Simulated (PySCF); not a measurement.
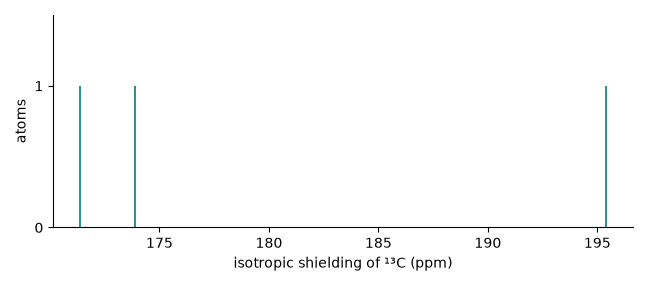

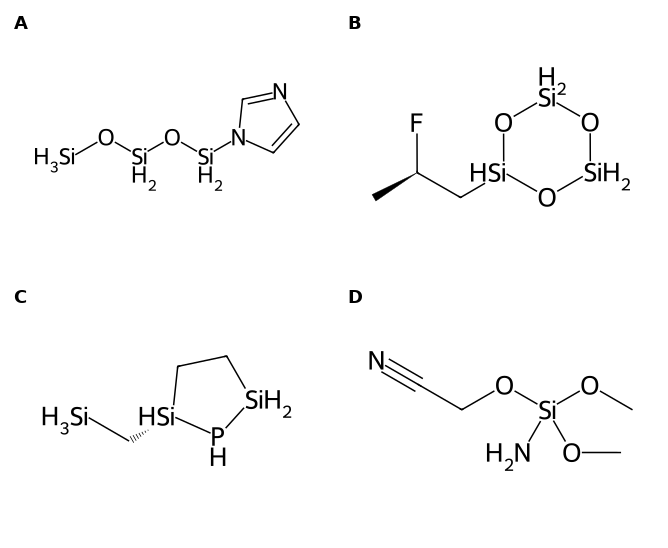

The sticks are computed shieldings of one of the molecules, for one fixed geometry (GFN2-xTB) with near-equal lines merged to their mean. Low shielding means a high chemical shift. Method: GIAO PBE0/pcSseg-1 NMR shielding, non-relativistic, gas phase (PySCF 2.14.0).

Question: Match the spectrum to a structure.

Answer: C, `[SiH3]C[Si@@H]1CC[SiH2]P1`. Its 3 C atoms give lines at 171.3, 173.9, 195.4 ppm.

The geometry is semi-empirical. Around P, Si such bond lengths and angles can be off by a tenth of an ångström or more and by several degrees, and values that hang on the shape move with them.

Cost: 4 timed runs behind this (PBE0/pcSseg-1 NMR shielding; inputs of 20 to 21 atoms) took 45 to 64 s of wall time each, on one thread (processor not recorded).
